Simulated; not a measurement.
# Layer-resolved density of states of Ca/Au(111)

The density of states of Ca/Au(111), projected onto the atoms of each layer (PBE, 6 × 6 k-points in the plane). Symbols along the top name the layers, the dashed line is the Fermi level. The brightest or darkest 1 % of values share one colour.

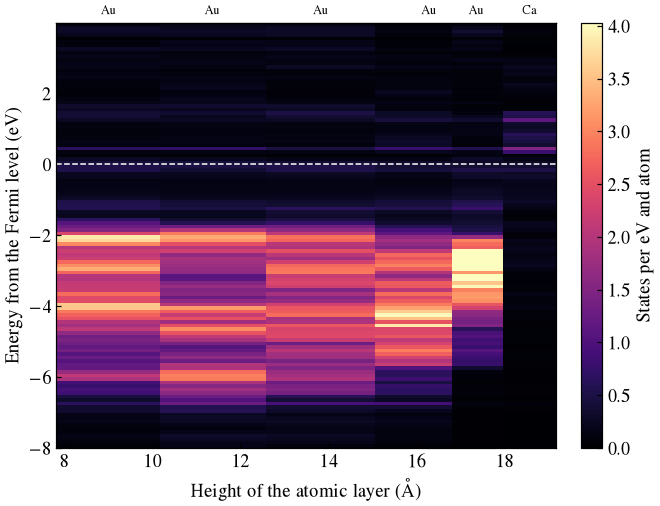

Within 1 eV of the Fermi level the Ca layer at 18.6 Å (one atom a cell, where full layers have four) has the most states, 0.40 per eV and atom, and the Au layers at 11.4 and 13.8 Å the fewest, 0.22. There is one Ca atom to 28.8 Å² of surface. Ca sits on the upper face alone, in fcc hollows; whether it would rather sit elsewhere isn't told here. The lower face is bare. Spin–orbit coupling is left out.

Values given without a source come from calculations.

Measured cost: 5.3 min on 4 threads of Arm Neoverse V1, shared host (relaxation of atoms and DOS, PBE, CaAu16, 17 atoms, k-mesh 6×6×1, cutoff 420 eV).
